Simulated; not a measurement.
# Zone-centre vibrations of GeCl₂

GeCl₂ (space group P3̄m1, No. 164), a = 3.852 Å and c = 6.294 Å. The modes were computed with PBEsol by linear response (a plane-wave cutoff of 420 eV and 9 × 9 × 4 k-points), at the computed lattice constants. Each line is drawn with a width of 10 cm⁻¹, chosen for the plot; the lines are those of transverse modes, and the longitudinal ones of polar modes lie higher.

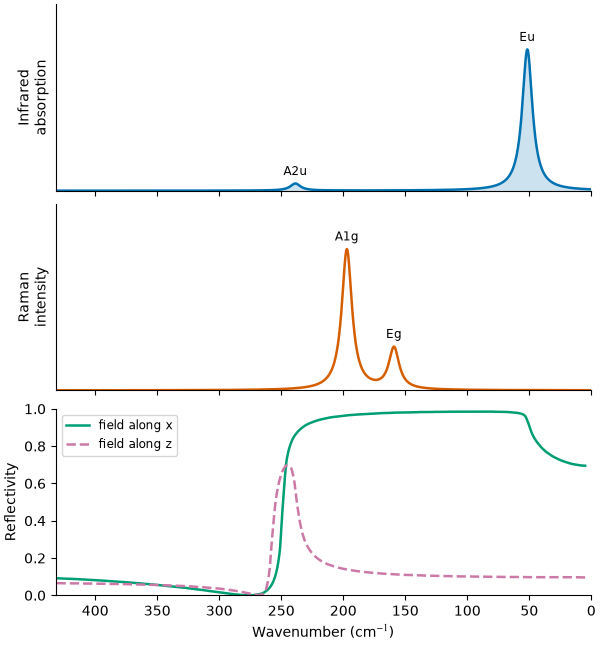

Of the 9 modes at the zone centre three are acoustic. The other 6 lie at four frequencies. The strongest infrared line is the Eu one at 51.6 cm⁻¹. In the Raman spectrum the A1g mode at 197.1 cm⁻¹ stands out. The crystal has a centre of inversion, so no mode shows in both spectra. With the field along x more than 80 % of the light is reflected from about 40 to 245 cm⁻¹: the reststrahlen band. The reflectivity treats each mode as an oscillator whose damping is assumed to be 2 % of its frequency. Away from the zone centre this structure has imaginary frequencies with PBEsol, so it isn't stable at this level.

| frequency (cm⁻¹) | modes | symmetry | infrared (strongest = 100) | Raman (strongest = 100) |
| --- | --- | --- | --- | --- |
| 51.6 | 2 | Eu | 100 | 0 |
| 159.1 | 2 | Eg | 0 | 29 |
| 197.1 | 1 | A1g | 0 | 100 |
| 238.6 | 1 | A2u | 5.0 | 0 |

This is a hypothetical crystal: its structure was drawn up for calculations, not measured. Its layers are held together partly by dispersion forces, which PBEsol leaves out, so spacings and soft modes between them are uncertain.

The run (DFPT phonons and Raman tensors, PBEsol, GeCl2, 3 atoms, k-mesh 9×9×4, cutoff 420 eV) took 4.6 min on 4 threads of Arm Neoverse V2, shared host.
